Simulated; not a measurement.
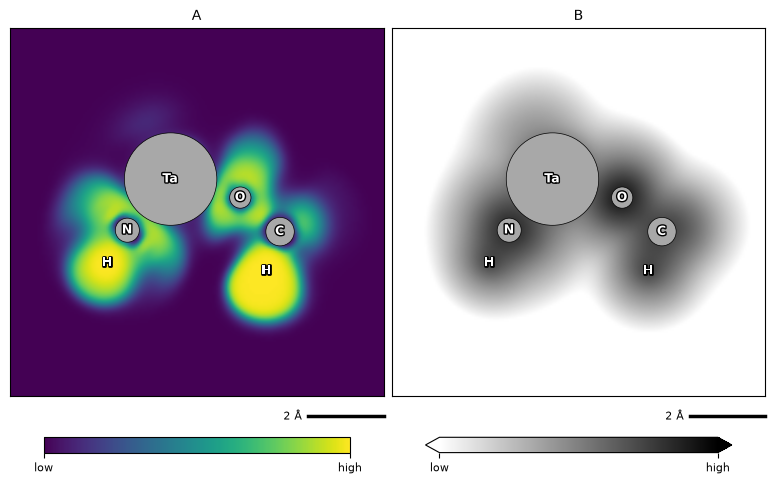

CH8N3OTa: 2 fields on the plane of atoms O5, C1 and H9, with unlabelled colour scales. Grey discs cover the atomic cores.

Geometry: PBE0-D4/def2-SVP; core potentials replace the inner electrons of Ta.

Method: isolated molecule in a Gaussian basis; Kohn-Sham density functional theory, functional PBE0.

**Which field does each panel show? The fields are: electron density and electron localisation function.**

Panel A: electron localisation function. Panel B: electron density. From the grid: C–O (1.39 Å): ρ is about 2.1 e/Å³ halfway, with its minimum of 1.8 e/Å³ about 0.5 Å from C; the ELF peaks at about 0.90 between the atoms (a polar covalent bond). Ta–N (1.77 Å): ρ is about 1.4 e/Å³ halfway; the ELF peaks at about 0.80 in the valence shell of N, 0.6 Å from its nucleus, and drops to about 0.30 between the two atoms.

Run time: the run behind this (14 atoms in its input) needed 9.3 s of wall time on 2 threads of Arm Neoverse V2. The host was shared with other jobs. The program was a development build.
